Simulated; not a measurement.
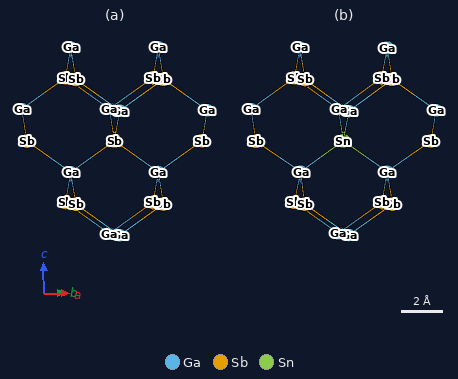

Left: perfect GaSb. Right: the same region with one point defect, after relaxing the atoms in a supercell of 64 sites. The picture is a ball-and-stick view of the atoms within 6.0 Å of one point, in a slice 5.0 Å thick across the line of sight, seen from a free direction.

Theory: DFT, PBEsol, PAW, plane waves. (plane-wave cutoff 420 eV; k-point mesh 1 × 1 × 1; mesh shifted by (0.25, 0.25, 0.25); collinear spin) Fermi-Dirac smearing of 0.01 eV. A uniform background neutralises the charged cell. The axes drawn are those of the host's conventional cell.

> What kind of defect was made?

An antimony atom is replaced by tin.

The charge state of the cell is +1.

> What does the relaxation do around it?

In the host the Sb atom has 4 Ga at 2.65 Å; the Sn atom ends with 4 Ga at 2.59 to 2.63 Å. Of the host's atoms, a gallium atom moves furthest from its site, by 0.05 Å. The cell ends without a net magnetic moment.

Limits of the set-up: the cell is charged, on a uniform background, and energies carry no finite-size correction.

Timing: the PBEsol relaxation behind this (64 atoms in its input) took 8.3 s on one NVIDIA GB200 GPU, with 8 threads of Arm Neoverse V2. The machine was shared with other jobs. The program was a development build.
